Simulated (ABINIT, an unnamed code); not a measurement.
LiW, space group Pm-3m: vibrational modes at Γ.

Computed with the unnamed code: DFT PBE, scalar-relativistic, plane waves, JTH PAW. Run with cutoff 1290 eV, 12×12×12 k-mesh, Fermi-Dirac occupations, smearing width 0.27211 eV. The program's warnings: radial quadrature taken.

The structure was built from a prototype and need not be the compound's stable phase.

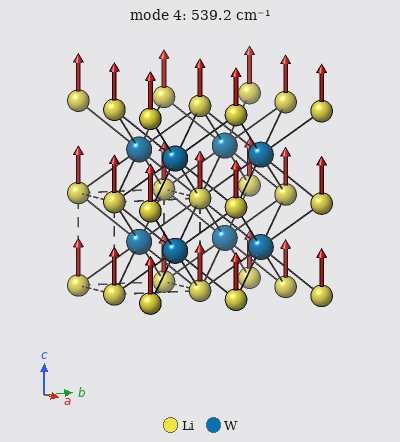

Displacement patterns of mode 4 at Γ; arrows are exaggerated. 2×2×2 cells are drawn. Some periodic images of atoms are drawn too.

Question: Read off the main features.

The highest mode in this list at Γ, 539.2 cm⁻¹, is mostly motion of Li (96 % of the kinetic energy). 2 atoms give 6 modes, of which three are translations at zero and 3 are optical. In the optical mode the centre of mass rests, so Li takes the share M(W)/(M(Li) + M(W)) = 96 % of the kinetic energy.

Cost of the run (unnamed code, DFPT phonons, PBE, LiW, 2 atoms, k-mesh 12×12×12, cutoff 1290 eV): 22 s of wall time on 4 threads of Arm Neoverse V1, shared host.

[Hosts, paths, dates, database ids (printed as entryN), source tags and the programs' standing remarks are cut or masked in the printed files.]
